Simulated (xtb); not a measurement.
**GFN0-xTB run of SiHClO (SMILES O[Si]Cl)**

Aim: the energy difference between two shapes of SiHClO at GFN0-xTB, from 2 runs. 

Program for the calculation: xtb 6.7.1.

2 further runs of the same task are left out: 2 set aside as unsound or not needed.

**1. The structure to begin with**

The species is SiHClO (4 atoms), meant as a singlet with charge 0. SMILES: `O[Si]Cl`. The coordinates come from a PBE0-D4/def2-TZVP relaxation.

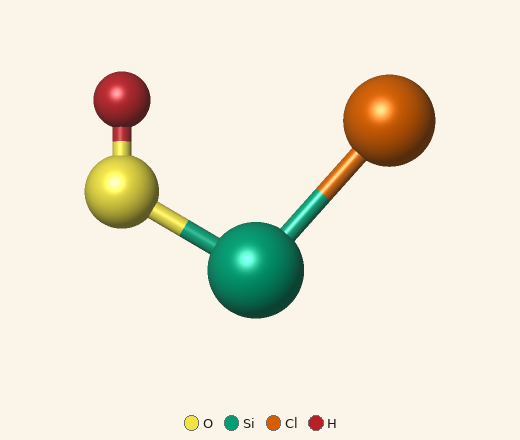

The structure, seen from a chosen angle (oxygen yellow, silicon teal, chlorine orange, hydrogen red).

**2. Energy and gradient at GFN0-xTB**

The input, .CHRG:

```
0
```

The input, .UHF:

```
0
```

The input, mol.xyz:

```xyz
4
start
O     -0.91180000     0.45020000    -0.30870000
Si    -0.43420000    -0.78970000     0.64700000
Cl     1.66230000    -0.70100000     0.42140000
H     -0.26080000     0.98040000    -0.78000000
```

On the command line:

```sh
$ xtb mol.xyz --grad --gfn0 | tee run.log
```

What it wrote:

```text
* xtb version 6.7.1
[...]
[WARNING] Please study the warnings concerning your input carefully
-1- prog_main_parseArguments: The use of '--gfn0' is discouraged, please use '--gfn 0' next time
########################################################################
[...]
          :  # basis functions                  26          :
[...]
          :  # electrons                        18          :
[...]
 Zeroth order Hamiltonian       ...        0 min,  0.000 sec ( 13.374%)
[...]
         ::                     SUMMARY                     ::
         :::::::::::::::::::::::::::::::::::::::::::::::::::::
         :: total energy              -9.853888581787 Eh    ::
         :: gradient norm              0.032014421831 Eh/a0 ::
         :: HOMO-LUMO gap              1.993298579328 eV    ::
         ::.................................................::
         :: H0 energy                 -9.783845162176 Eh    ::
         :: repulsion energy           0.037313056929 Eh    ::
         :: electrostat energy        -0.106598158030 Eh    ::
         :: -> Gsolv                   0.000000000000 Eh    ::
         ::    -> Gsasa                0.000000000000 Eh    ::
         ::    -> Gshift               0.000000000000 Eh    ::
         :: dispersion energy         -0.000758318510 Eh    ::
         :: short-range corr.          0.000000000000 Eh    ::
         :: add. restraining           0.000000000000 Eh    ::
         :: total charge               0.000000000000 e     ::
         :::::::::::::::::::::::::::::::::::::::::::::::::::::
[...]
         9        2.0000           -0.3710536             -10.0969 (HOMO)
        10                         -0.2978012              -8.1036 (LUMO)
[...]
     #   Z          covCN         q      C6AA      α(0)
     1   8 O        1.575    -0.718    28.036     7.158
     2  14 Si       1.571     0.635   203.212    29.651
     3  17 Cl       0.799    -0.294   106.368    15.765
     4   1 H        0.808     0.377     0.529     1.142
[...]
     #   Z sym  total        # sym  WBO       # sym  WBO       # sym  WBO
 ---------------------------------------------------------------------------
     1   8 O    2.290 --     2 Si   1.304     4 H    0.952
     2  14 Si   2.396 --     1 O    1.304     3 Cl   1.051
     3  17 Cl   1.095 --     2 Si   1.051
     4   1 H    1.005 --     1 O    0.952
 ---------------------------------------------------------------------------
[...]
          | TOTAL ENERGY               -9.853888581787 Eh   |
          | GRADIENT NORM               0.032014421831 Eh/α |
          | HOMO-LUMO GAP               1.993298579328 eV   |
           -------------------------------------------------
[...]
```

Standard error:

```text
normal termination of xtb
```

Wall time 0.052 s (1 thread of AMD EPYC 7R43 (Zen 3), shared host).

**3. The distorted shape**

The input, geo.gen:

```
4 C
 O Si Cl H
   1  1     -1.03455800      0.51246400     -0.25930300
   2  2     -0.49614200     -0.97480700      0.62118000
   3  3      1.49534700     -0.79070600      0.36775200
   4  4     -0.20135200      1.04114200     -0.69896600
```

On the command line:

```sh
$ xtb --gfn0 --grad --chrg 0 -- geo.gen > out.txt 2> xtb.err
```

What it wrote:

```text
* xtb version 6.7.1
[...]
[WARNING] Please study the warnings concerning your input carefully
-1- prog_main_parseArguments: The use of '--gfn0' is discouraged, please use '--gfn 0' next time
########################################################################
[...]
          :  # basis functions                  26          :
[...]
          :  # electrons                        18          :
[...]
 Zeroth order Hamiltonian       ...        0 min,  0.000 sec ( 12.248%)
[...]
         ::                     SUMMARY                     ::
         :::::::::::::::::::::::::::::::::::::::::::::::::::::
         :: total energy              -9.837017671214 Eh    ::
         :: gradient norm              0.079299050728 Eh/a0 ::
         :: HOMO-LUMO gap              1.898049860293 eV    ::
         ::.................................................::
         :: H0 energy                 -9.758998462956 Eh    ::
         :: repulsion energy           0.021297066653 Eh    ::
         :: electrostat energy        -0.098555334464 Eh    ::
         :: -> Gsolv                   0.000000000000 Eh    ::
         ::    -> Gsasa                0.000000000000 Eh    ::
         ::    -> Gshift               0.000000000000 Eh    ::
         :: dispersion energy         -0.000760940447 Eh    ::
         :: short-range corr.          0.000000000000 Eh    ::
         :: add. restraining           0.000000000000 Eh    ::
         :: total charge               0.000000000000 e     ::
         :::::::::::::::::::::::::::::::::::::::::::::::::::::
[...]
         9        2.0000           -0.3714516             -10.1077 (HOMO)
        10                         -0.3016995              -8.2097 (LUMO)
[...]
     #   Z          covCN         q      C6AA      α(0)
     1   8 O        1.515    -0.601    25.128     6.773
     2  14 Si       1.557     0.595   205.654    29.841
     3  17 Cl       0.804    -0.305   106.761    15.794
     4   1 H        0.762     0.311     0.697     1.316
[...]
     #   Z sym  total        # sym  WBO       # sym  WBO       # sym  WBO
 ---------------------------------------------------------------------------
     1   8 O    2.046 --     2 Si   1.052     4 H    0.957
     2  14 Si   2.295 --     3 Cl   1.201     1 O    1.052
     3  17 Cl   1.255 --     2 Si   1.201
     4   1 H    1.015 --     1 O    0.957
 ---------------------------------------------------------------------------
[...]
          | TOTAL ENERGY               -9.837017671214 Eh   |
          | GRADIENT NORM               0.079299050728 Eh/α |
          | HOMO-LUMO GAP               1.898049860293 eV   |
           -------------------------------------------------
[...]
```

Standard error:

```text
normal termination of xtb
```

Wall time 0.077 s (1 thread of AMD EPYC 7R43 (Zen 3), shared host).

**4. Outcome**

Level: GFN0-xTB.

| quantity | value |
| --- | --- |
| first shape: total energy | -9.85389 Eh |
| first shape: dipole moment | 0.84 D |
| first shape: HOMO energy | -10.10 eV |
| first shape: LUMO energy | -8.10 eV |
| first shape: HOMO–LUMO gap | 1.99 eV |
| first shape: dispersion energy | -1.99 kJ/mol |
| first shape: largest force on an atom | 1.267 eV/Å |
| first shape: mean polarisability (D4 model) | 53.7 bohr³ |
| distorted shape: total energy | -9.83702 Eh |
| distorted shape: dipole moment | 1.78 D |
| distorted shape: HOMO energy | -10.11 eV |
| distorted shape: LUMO energy | -8.21 eV |
| distorted shape: HOMO–LUMO gap | 1.90 eV |
| distorted shape: dispersion energy | -2.00 kJ/mol |
| distorted shape: largest force on an atom | 2.667 eV/Å |
| distorted shape: mean polarisability (D4 model) | 53.7 bohr³ |
| energy change with the atoms displaced | 0.459 eV |

In words: With the atoms displaced the energy rises by 0.46 eV (44.3 kJ/mol). The first shape isn't relaxed at this level, so the change isn't measured from a minimum. The largest force (first shape) is 1.27 eV/Å: the shape isn't a stationary point for this species at this level.
